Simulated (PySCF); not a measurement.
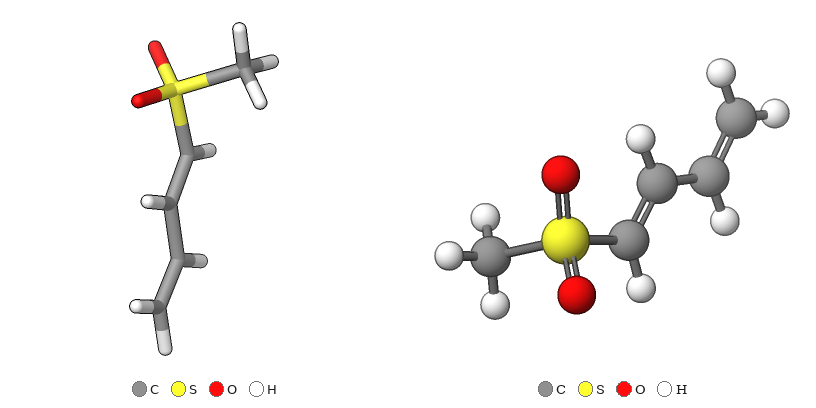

Two views of one molecule.

Computed geometry: GFN2-xTB optimisation. No frequency run is at hand to confirm it as a minimum.

Question: What is the molecular formula?

Answer: C₅H₈O₂S, 16 atoms: 5 carbon, 8 hydrogen, 2 oxygen and 1 sulfur.

Question: What is its SMILES?

Answer: C=C/C=C/S(C)(=O)=O

Question: Name functional groups in it.

Answer: Among them: alkene, sulfone.

More results for the same structure follow; atom numbers are the same in all pictures, views and colours differ.

### Geometry

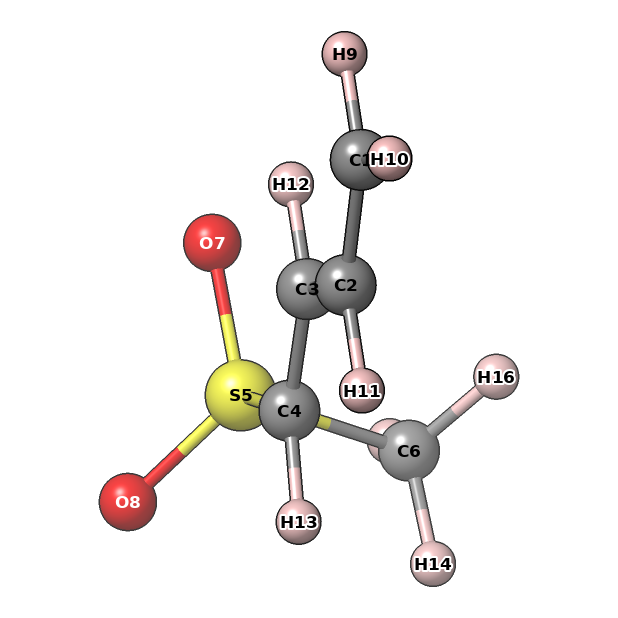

S5 lies behind C4. The molecule seen a little off the C4–S5 bond, C4 in front. Atoms fade into the background with distance from the viewer. No frequency run is at hand to confirm it as a minimum.

Question: What is the torsion angle C3–C4–S5–O7? The sign is positive where the front bond must turn clockwise to cover the back bond.

Answer: −6°, synperiplanar (eclipsed).

### NMR shielding

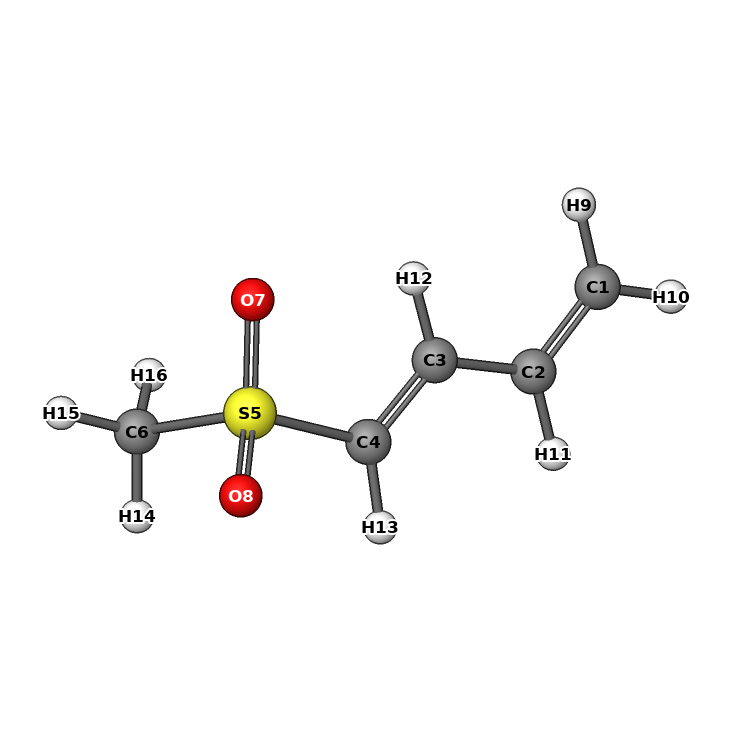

The questions are on isotropic NMR shieldings of the H atoms. No frequency run is at hand to confirm it as a minimum. Level of theory: GIAO PBE0/pcSseg-1 NMR shielding, non-relativistic, gas phase (PySCF 2.14.0).

Question: Which H atom is the most shielded (lowest chemical shift)?

Answer: H16 (29.47 ppm).

Question: Which H atom is the least shielded (highest chemical shift)?

Answer: H12 (24.44 ppm).

Question: How wide is the range of H shifts?

Answer: 5.03 ppm.

List the isotropic NMR shieldings of the H atoms.

```csv
atom,σ (ppm)
H9,25.61
H10,25.69
H11,24.98
H12,24.44
H13,25.45
H14,29.14
H15,28.81
H16,29.47
```

### Quadrupole coupling

No frequency run is at hand to confirm it as a minimum. Electric field gradients from the ground-state density, PBE0/pcSseg-1 (PySCF 2.14.0), non-relativistic apart from any core potentials.

Give the largest field-gradient component, the quadrupole coupling constant and the asymmetry for 33S at S5 (Q = −67.81 mb), 17O at O7 (Q = −25.6 mb), 17O at O8 (Q = −25.6 mb), 2H at H9 (Q = 2.86 mb), 2H at H10 (Q = 2.86 mb).

```tsv
atom	V_zz (a.u.)	e²qQ/h (MHz)	η
S5	−0.201	3.21	0.03
O7	1.348	−8.11	0.11
O8	1.357	−8.16	0.10
H9	0.332	0.223	0.05
H10	0.336	0.226	0.04
```

### Dipole moment

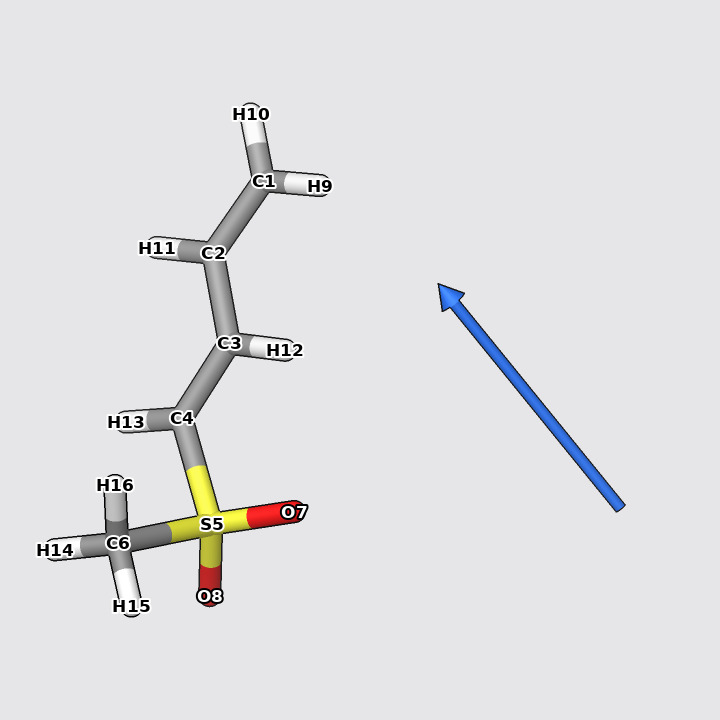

The arrow beside the molecule shows the direction of the dipole moment, from the negative to the positive end (its length means nothing). No frequency run is at hand to confirm it as a minimum. Properties computed with PBE0/pcSseg-1, gas phase (PySCF 2.14.0).

Question: Estimate the dipole moment.

Answer: 5.08 D; it points from the side of O8 to the side of H10 (the outermost atoms at the two ends).

The PBE0/pcSseg-1 NMR shielding run behind this (16 atoms in its input) took 27 s on one thread (processor not recorded).
